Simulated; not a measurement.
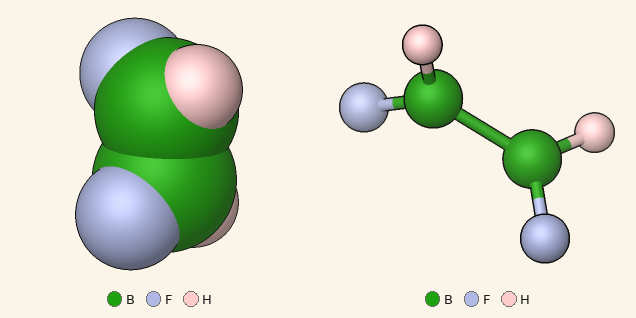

The same structure drawn twice, from different directions.

Describe the molecule.

The molecule is B2F2H2. This geometry has C2 symmetry. Coordination: 2 B trigonal planar.

The parts below concern this one geometry. Atoms keep their numbers from picture to picture. Computed geometry: PBE0-D4/def2-TZVP optimisation. No frequency run is at hand to confirm it as a minimum.

Shape

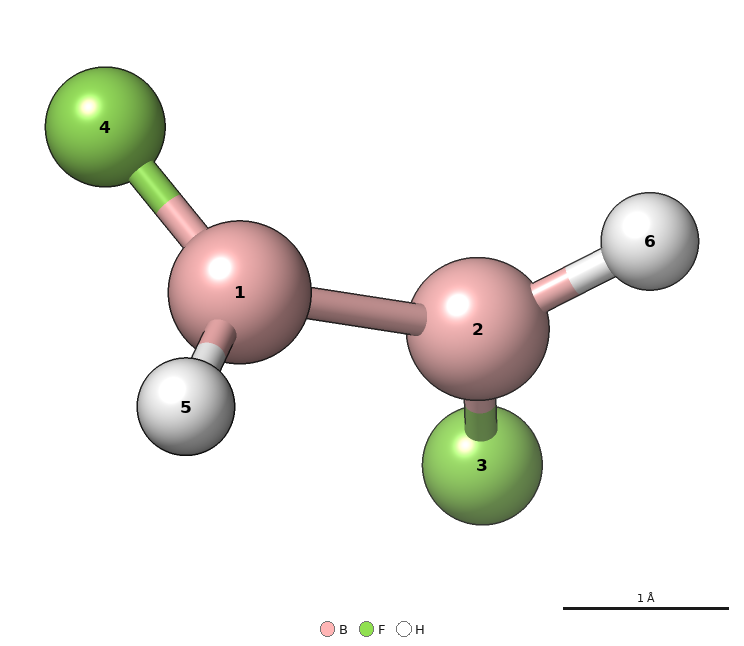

The atoms are numbered. No frequency run is at hand to confirm it as a minimum.

What are the angles B2–B1–F4, B2–B1–H5, F4–B1–H5?

```csv
angle,degrees
B2–B1–F4,120.4
B2–B1–H5,123.8
F4–B1–H5,115.8
```

Charges

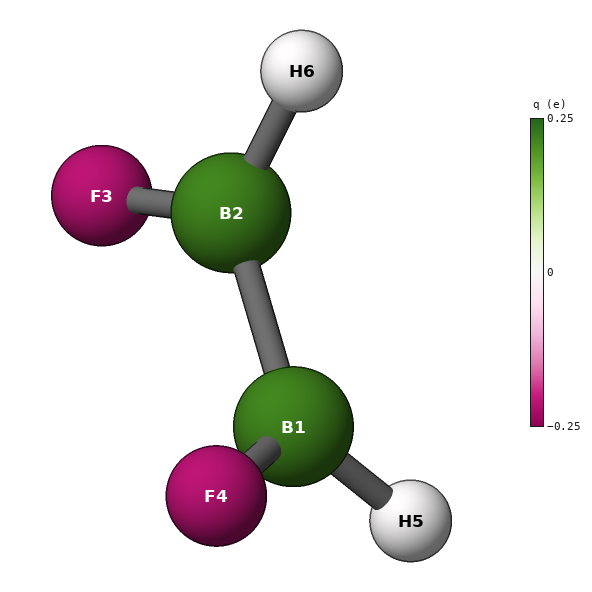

Atoms are coloured by their Mulliken charges. No frequency run is at hand to confirm it as a minimum. Method: RKS PBE0-D4/def2-TZVP.

List the Mulliken charges.

```tsv
atom	value (e)
B1	0.22
B2	0.22
F3	−0.21
F4	−0.21
H5	0.00
H6	0.00
```

Dipole moment

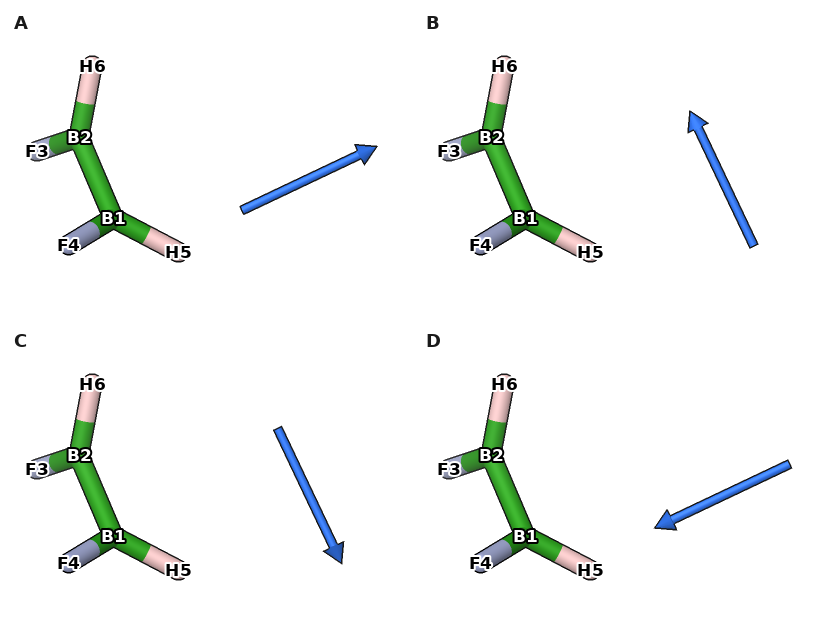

The same molecule four times, each with an arrow. No frequency run is at hand to confirm it as a minimum. Method: RKS PBE0-D4/def2-TZVP.

Which arrow points along the dipole moment, from the negative to the positive end?

Answer. A. The dipole moment is 0.82 D; it points from the side of F3, F4 to the side of H5, H6 (the outermost atoms at the two ends).

Electronic properties

No frequency run is at hand to confirm it as a minimum. Properties computed with RKS PBE0-D4/def2-TZVPP.

Estimate the HOMO–LUMO gap.

Answer. 6.61 eV.

Give the HOMO energy (Kohn–Sham orbital) at this level.

Answer. −8.15 eV.

Mulliken values depend strongly on the basis set and can even reverse the polarity of a bond.

Wall times with 6 atoms in the input: PBE0-D4/def2-TZVPP, 1.5 s; PBE0-D4/def2-TZVP, 1.8 min. They ran on 2 threads of Arm Neoverse V2. Launch command: `dft run in.yaml --threads 2 --pin off --events-out ev --progress --plain --max-ram 4352MiB`. This isn't a like-for-like benchmark. The hosts were shared, and the program was a development build.
